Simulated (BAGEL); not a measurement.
# One shape, several levels: BPH4 (SMILES BP)

Wanted: a comparison of 3 runs (B3LYP/6-31G*, PBE0/def2-SVP, CASCI(4 orbitals)/def2-QZVPP) of BPH4. 

The calculation is run with BAGEL 1.2.2.

5 further runs of the same task are left out: 2 that didn't finish, 3 set aside as unsound or not needed.

**1. The structure to begin with**

The species is BPH4 (6 atoms), meant as a singlet with charge 0. SMILES: `BP`. Geometry: relaxed at GFN2-xTB.

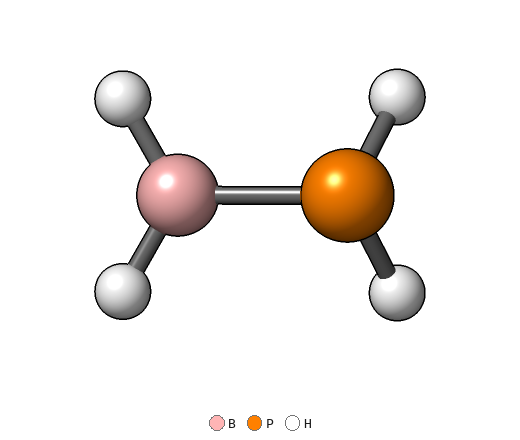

The structure, seen from a chosen angle (boron pink, phosphorus orange, hydrogen white).

**2. A single-point energy at B3LYP/6-31G(d) (density fitting with qzvpp-jkfit, Cartesian functions) (run 1)**

Input file input.json:

```json
{ "bagel": [

{
  "title": "molecule",
  "basis": "6-31gs.json",
  "df_basis": "qzvpp-jkfit",
  "angstrom": false,
  "cartesian": true,
  "geometry": [
    { "atom": "B", "xyz": [  0.00502667, -1.64020669,  0.22465064 ] },
    { "atom": "P", "xyz": [  0.71571487,  1.75512093,  0.49062959 ] },
    { "atom": "H", "xyz": [ -1.46918647, -2.55337904,  1.59290684 ] },
    { "atom": "H", "xyz": [  1.24576415, -2.91182229, -1.08834997 ] },
    { "atom": "H", "xyz": [  1.13215382,  2.49264324, -1.97234495 ] },
    { "atom": "H", "xyz": [ -1.62945415,  2.85764385,  0.75250784 ] }
  ]
},
{
  "title": "ks",
  "xc_func": "b3lyp"
},
{
  "title": "print",
  "file": "orbitals.molden",
  "orbitals": true
}

]}
```

The basis set 6-31G* is read from a file made from the Basis Set Exchange's data (not shown).

Started as:

```console
$ BAGEL_NUM_THREADS=1 BAGEL input.json > input.out
```

The program printed:

```text
* using 1 threads per process

  ===============================================================
  ===============================================================

  Cartesian basis functions are used
  *** Geometry ***

[... 19 lines left out ...]
    * Removing 8843 points whose weight is below 1.00e-10
[... 2 lines left out ...]
  === Nuclear Repulsion ===
    46.9148282712

       - DIIS with orbital gradients will be used.

  === KS iteration (b3lyp / 6-31gs.json) ===
      0       -349.63461509          0.10795817           0.10
      1       -351.95561541          0.16289358           0.08
      2       -357.33438050          0.12198745           0.07
[... 12 lines of this table left out ...]
     15       -368.57941882          0.00000001           0.07
    * SCF iteration converged.

    * Permanent dipole moment:
           (    0.213106,    -0.120023,     0.231862) a.u.

    * METHOD: KS                                   1.29

    * METHOD: PRINT                                0.00

  ===============================================================
```

Run time: 1.5 s. Hardware: 1 thread of Arm Neoverse V2, shared host.

**3. Energy and gradient at PBE0/def2-SVP (density fitting with qzvpp-jkfit) (run 2)**

Input file input.json:

```json
{ "bagel" : [

{
  "title" : "molecule",
  "basis" : "svp",
  "df_basis" : "qzvpp-jkfit",
  "angstrom" : false,
  "geometry" : [
    { "atom" : "B", "xyz" : [  0.00502667, -1.64020669,  0.22465064 ] },
    { "atom" : "P", "xyz" : [  0.71571487,  1.75512093,  0.49062959 ] },
    { "atom" : "H", "xyz" : [ -1.46918647, -2.55337904,  1.59290684 ] },
    { "atom" : "H", "xyz" : [  1.24576415, -2.91182229, -1.08834997 ] },
    { "atom" : "H", "xyz" : [  1.13215382,  2.49264324, -1.97234495 ] },
    { "atom" : "H", "xyz" : [ -1.62945415,  2.85764385,  0.75250784 ] }
  ]
},
{
  "title" : "force",
  "method" : [
    {
      "title" : "ks",
      "xc_func" : "pbe0"
    }
  ]
}

]}
```

Started as:

```console
$ BAGEL_NUM_THREADS=1 BAGEL input.json > input.out
```

The program printed:

```text
* using 1 threads per process

  ===============================================================
  ===============================================================

  *** Geometry ***

[... 21 lines left out ...]
    * Removing 8843 points whose weight is below 1.00e-10
[... 13 lines left out ...]
    * SCF iteration converged.
[... 1 line left out ...]
    * Permanent dipole moment:
[... 30 lines left out ...]
    * METHOD: FORCE                                2.43

  ===============================================================
```

Run time: 2.6 s. Hardware: 1 thread of Arm Neoverse V2, shared host; peak memory 0.48 GiB.

**4. A single-point energy at CASCI(4 orbitals)/def2-QZVPP (density fitting with qzvpp-jkfit) (run 3)**

Input file input.json:

```json
{ "bagel" : [

{
  "title" : "molecule",
  "basis" : "qzvpp",
  "df_basis" : "qzvpp-jkfit",
  "angstrom" : true,
  "geometry" : [
    { "atom" : "B", "xyz" : [    0.002660,   -0.867960,    0.118880 ] },
    { "atom" : "P", "xyz" : [    0.378740,    0.928770,    0.259630 ] },
    { "atom" : "H", "xyz" : [   -0.777460,   -1.351190,    0.842930 ] },
    { "atom" : "H", "xyz" : [    0.659230,   -1.540870,   -0.575930 ] },
    { "atom" : "H", "xyz" : [    0.599110,    1.319050,   -1.043720 ] },
    { "atom" : "H", "xyz" : [   -0.862270,    1.512200,    0.398210 ] }
  ]
},
{ "title" : "hf" },
{ "title" : "fci", "nstate" : 1, "ncore" : 9, "norb" : 4 }

]}
```

Started as:

```console
$ BAGEL_NUM_THREADS=1 BAGEL input.json > input.out
```

The program printed:

```text
* using 1 threads per process

  ===============================================================
  ===============================================================

  *** Geometry ***

[... 30 lines left out ...]
    * SCF iteration converged.
[... 1 line left out ...]
    * Permanent dipole moment:
[... 22 lines left out ...]
 Space is made up of 4 determinants.
  o forming links

     guess   0:   closed 111.                 open ....

  === FCI iteration ===

      0  0      -367.75500570     8.02e-03      0.00
      1  0      -367.75653952     1.28e-03      0.00
      2  0      -367.75661611     1.83e-04      0.00
      3  0      -367.75661702     3.63e-06      0.00
      4  0      -367.75661702     6.26e-08      0.00
      5  0      -367.75661702     2.42e-09      0.00
      6  0 *    -367.75661702     1.37e-12      0.00

     * ci vector, state   0, <S^2> = -0.0000
       222.     0.9986007741

    * METHOD: FCI                                  0.07

  ===============================================================
```

It took 1.9 s on 1 thread of Arm Neoverse V2, shared host.

**5. The series**

| run | level | Cartesian functions | task | energy (Eh) | dipole moment (D) | wall time |
| --- | --- | --- | --- | --- | --- | --- |
| 1 | B3LYP/6-31G* (density fitting with qzvpp-jkfit, Cartesian functions) | yes | energy | -368.579419 | 0.86 | 1.5 s |
| 2 | PBE0/def2-SVP (density fitting with qzvpp-jkfit) | no | gradient | -368.272006 | 0.86 | 2.6 s |
| 3 | CASCI(4 orbitals)/def2-QZVPP (density fitting with qzvpp-jkfit) | no | energy | -367.756617 | – | 1.9 s |

**6. What came out**

| quantity | value |
| --- | --- |
| run 3: total energy | -367.75662 Eh |

In words: Totals of different functionals can't be ranked against each other. All runs together took 6.1 s, the longest 2.6 s.
